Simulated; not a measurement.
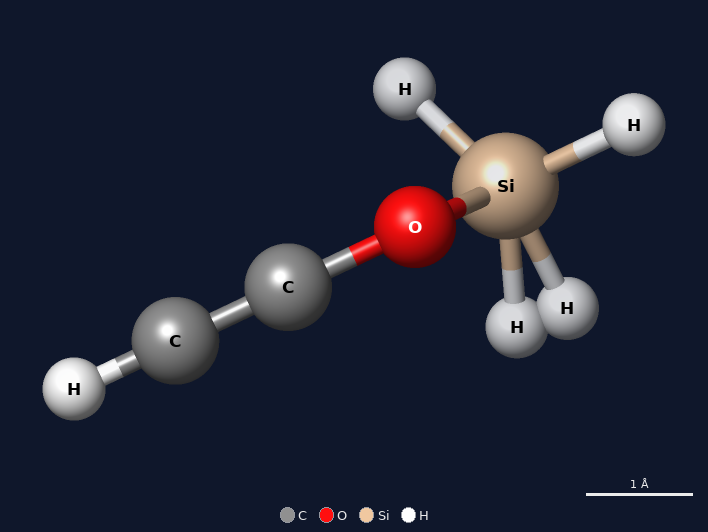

The structure as it stands in the input.

The calculation was set up as follows.

```yaml
crystal:
  periodic: [false, false, false]
  atoms:
    - {symbol: C, position_ang: [-0.077784, 1.868694, -1.358741]}
    - {symbol: C, position_ang: [0.341149, 0.933326, -0.755575]}
    - {symbol: O, position_ang: [0.739089, -0.132255, -0.053652]}
    - {symbol: Si, position_ang: [-0.450271, -1.159802, 0.940359]}
    - {symbol: H, position_ang: [-0.436964, 2.712710, -1.906723]}
    - {symbol: H, position_ang: [-0.769064, -0.526302, 2.170582]}
    - {symbol: H, position_ang: [-1.363662, -1.623507, -0.112165]}
    - {symbol: H, position_ang: [0.522206, -2.131404, 1.463706]}
    - {symbol: H, position_ang: [-0.969777, -0.156990, 1.879350]}
basis:
  gaussian: {orbitals: def2-SVP}
total_charge: 1
hamiltonian: {xc: pbe, dispersion: d4}
relax: {f_tol: 0.03, max_steps: 250}
```

Command:

```sh
dft run in.yaml --threads 2 --pin off --events-out ev --progress --plain --max-ram 4352MiB
```

Result (its end):

```
mean field -12053.89375646 eV, -442.9724251271 hartree, gradient 1.3e-5 eV, S^2 0.000000; 1 other end points of the search recorded, 0 dependent functions left out
the calculation of the forces begins
reference -12053.89379090 eV, -442.9724263927 hartree; 19, 19 occupied and 66, 66 virtual orbitals, 945 factors
Total energy: -12054.03166012 eV, -442.9774929934 hartree
Atom 0 at     0.022054     1.945285    -1.488338 Å, force    -0.002899    -0.004494     0.003320 eV/Å
Atom 1 at     0.267488     0.979625    -0.786766 Å, force     0.013186    -0.002422     0.001323 eV/Å
Atom 2 at     0.597230    -0.038367    -0.022110 Å, force    -0.005630     0.006553    -0.008804 eV/Å
Atom 3 at    -0.209293    -1.302358     0.630672 Å, force    -0.021099    -0.010707    -0.002455 eV/Å
Atom 4 at    -0.196590     2.802097    -2.115199 Å, force    -0.000355    -0.000421    -0.000105 eV/Å
Atom 5 at    -0.699009    -0.437505     2.454204 Å, force    -0.002625    -0.002142    -0.002783 eV/Å
Atom 6 at    -1.551728    -1.653308     0.090470 Å, force     0.018944     0.007628     0.006591 eV/Å
Atom 7 at     0.692764    -2.166150     1.425754 Å, force    -0.000559     0.008575    -0.002519 eV/Å
Atom 8 at    -1.387994    -0.344847     2.078454 Å, force     0.001036    -0.002571     0.005431 eV/Å
Dipole moment:    -0.524084    -0.716884     0.730095 e Å
```

Timing: the calculation behind this (9 atoms in its input) needed 19 s on 2 threads of Arm Neoverse V1. The host was shared, and the program was a development build.
